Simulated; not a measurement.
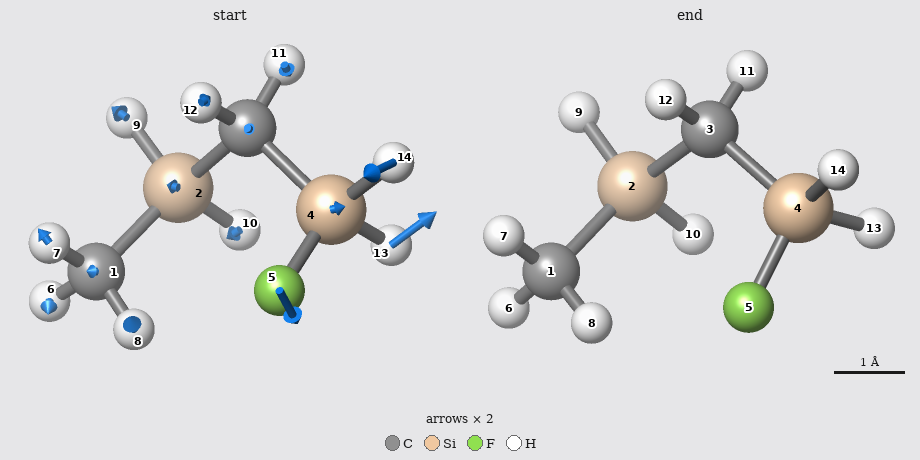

The structure of C2H9FSi2 (coarse preliminary run) before (left) and after (right) a relaxation, at one scale. The blue arrows give the displacements, magnified 2 times.

A ball-and-stick model, seen from a free direction.

The start comes from a force field.

The calculation used an electronic-structure code, RKS PBE-D4/def2-SVP. (force threshold 0.03 eV/Å; at most 200 steps)

> Summarise the run.

The energy falls by 0.386 eV in 11 accepted moves (12 points after the start). The largest force component goes from 1.8 to 0.026 eV/Å. The line search rejected the trial step at point 4 of the run, counted from 0. F5 moves most after the best rigid fit: 0.44 Å. Largest moves by element: F 0.44 Å, H 0.43 Å, Si 0.11 Å, C 0.09 Å. Some distances before and after: Si2–H9 1.429 → 1.508 Å, Si4–F5 1.583 → 1.652 Å, C3–Si4 1.814 → 1.872 Å, C1–Si2 1.834 → 1.886 Å. Bond angles that change, for instance: Si2–C3–Si4 108.2° → 114.6°, F5–Si4–H13 111.8° → 107.4°, H13–Si4–H14 105.8° → 110.2°. The run took roughly 40 core-seconds on a shared host.
